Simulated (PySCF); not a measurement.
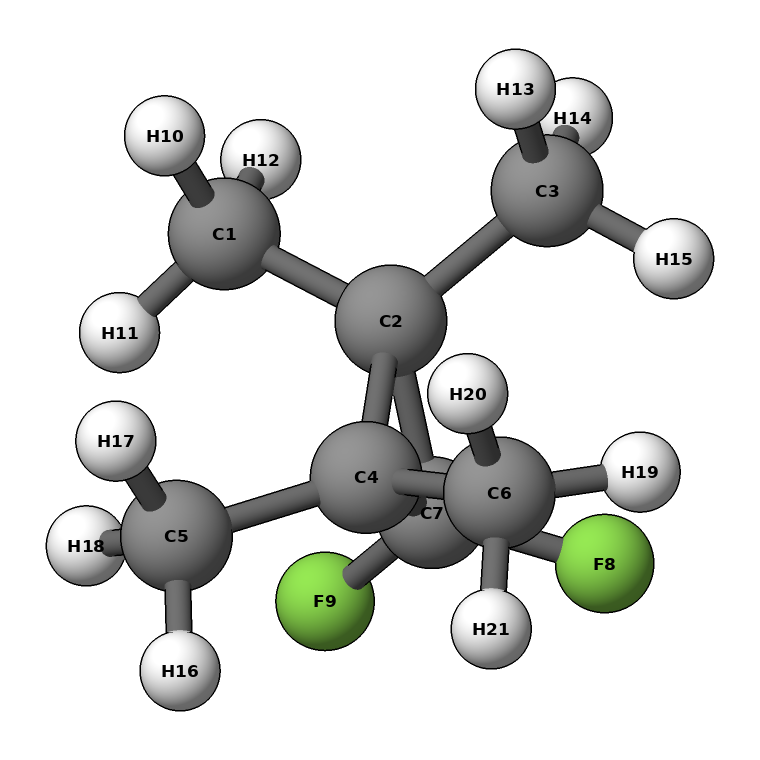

The computed structure is the end point of a PBE0-D3(BJ)/def2-SVP optimisation. No frequency run is at hand to confirm it as a minimum. Level of theory: GIAO WP04/pcSseg-1 NMR shielding, non-relativistic, IEF-PCM chloroform (PySCF 2.14.0). Principal shieldings σ11 ≤ σ22 ≤ σ33, span Ω = σ33 − σ11, skew κ = 3(σiso − σ22)/Ω.

Give the shielding tensors of the F atoms.

```csv
atom,σ11,σ22,σ33,σiso,Ω,κ
"F8, F9",224.4,364.1,436.6,341.7,212.2,−0.32
```

Shieldings and span in ppm.

Timing: the WP04/pcSseg-1 NMR shielding run behind this (21 atoms in its input) took 37 s (wall time) on one thread (processor not recorded).
